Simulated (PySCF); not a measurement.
The calculation's input:

```
{"job": {"kind": "nmr", "xc": "revPBE", "basis": "pcSseg-1", "pop": false}, "charge": 0, "multiplicity": 1}
N     -1.491872    -2.478958     1.258229
C     -1.200955    -1.602389     0.581183
C     -0.814183    -0.501504    -0.241573
C      0.653497    -0.631423    -0.695194
C      1.459472     0.620556    -0.284446
O      0.648683     1.585874     0.339034
Si    -0.880877     1.180072     0.703208
H     -1.487252    -0.482733    -1.101981
H      1.103463    -1.515740    -0.240992
H      0.696903    -0.757627    -1.777088
H      2.257865     0.354597     0.415427
H      1.915559     1.096370    -1.157998
H     -1.069294     1.011866     2.137567
H     -1.791008     2.121039     0.064624
```

Command:

```sh
OMP_NUM_THREADS=1 python ens_run.py task.json out
```

Geometry: GFN2-xTB.

Level of theory: PySCF, revPBE/pcSseg-1, SCF density, gas phase, non-relativistic.

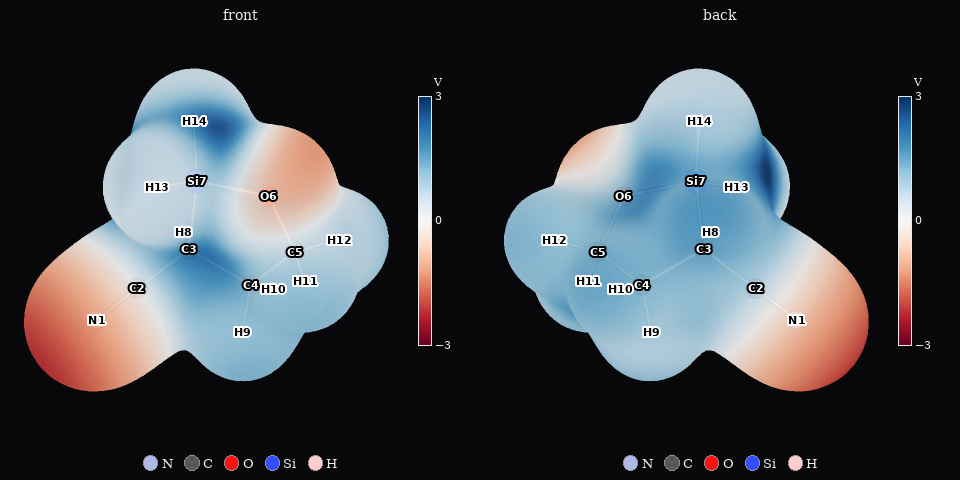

C₄H₇NOSi. The electrostatic potential painted on the density surface at 0.004 e/bohr³, seen from the front and from behind; red is negative and blue positive.

> Which sites attract a positive test charge, and which a negative one?

A positive charge is drawn to the negative regions and a negative charge to the positive ones. The most negative region (about −2.1 V, or −48 kcal/mol for a unit charge) lies over N1, the most positive (about +2.8 V, or +65 kcal/mol for a unit charge) over Si7. N1 is a likely acceptor of a hydrogen bond.

> What dipole moment does the calculation give?

Its dipole moment is 3.56 D.

The revPBE/pcSseg-1 NMR shielding run behind this (14 atoms in its input) took 26 s (wall time) on one thread of Arm Neoverse V2, with a peak memory of 0.65 GiB. The host was shared with other jobs.
